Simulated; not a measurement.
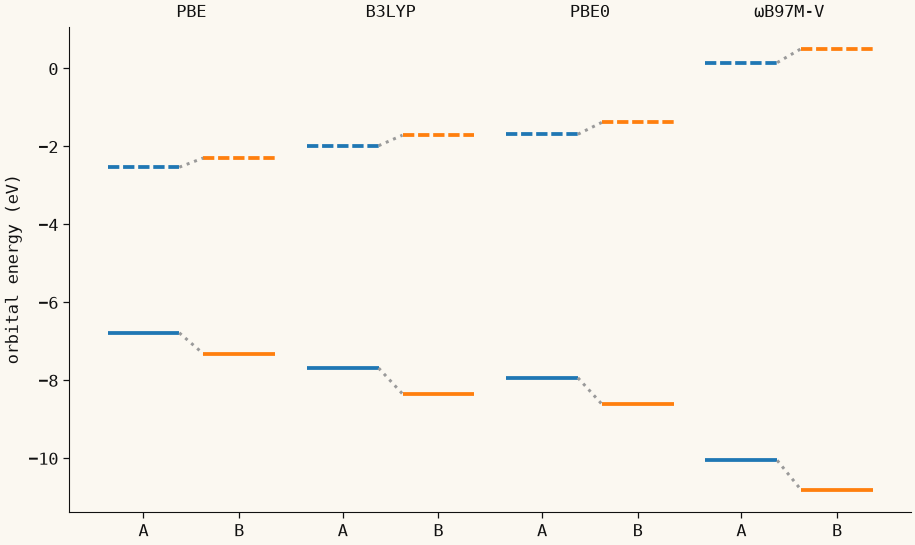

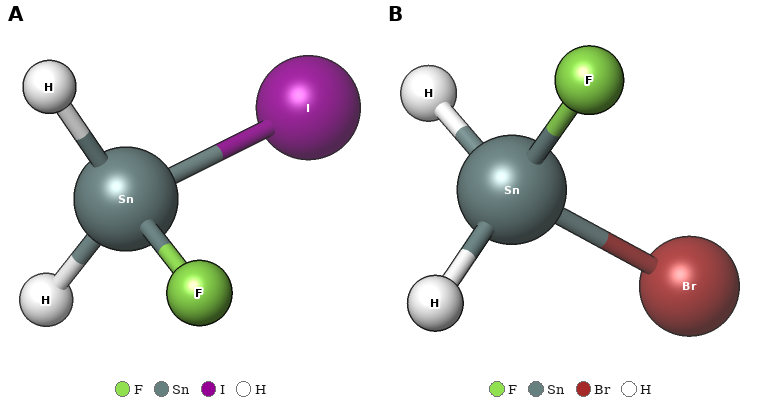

One change: A, SnH₂IF (SMILES [F][SnH2][I]), becomes B, SnH₂BrF (SMILES [F][SnH2][Br]). I on Sn is replaced by Br. HOMO (solid) and LUMO (dashed) computed in def2-TZVPP at PBE0-D4/def2-TZVP geometries, both minima by their frequencies, gas phase. Empty levels above zero depend strongly on the basis.

**What does the change do to HOMO and LUMO?**

PBE: the HOMO falls by 0.53 eV, the LUMO rises by 0.24 eV, and the separation goes from 4.25 to 5.02 eV. B3LYP: the HOMO falls by 0.66 eV, the LUMO rises by 0.27 eV, and the separation goes from 5.71 to 6.64 eV. PBE0: the HOMO falls by 0.67 eV, the LUMO rises by 0.30 eV, and the separation goes from 6.25 to 7.23 eV. ωB97M-V: the HOMO falls by 0.76 eV, the LUMO rises by 0.36 eV, and the separation goes from 10.21 to 11.32 eV.

**Do the functionals agree on the effect?**

They agree on the direction for both levels; the HOMO shift lies between −0.76 and −0.53 eV and the LUMO shift between 0.24 and 0.36 eV, while the separations themselves differ by up to 6.3 eV between functionals.

Caveats: core potentials past krypton; spin-orbit coupling is left out, and with Sn and I it can shift these values.
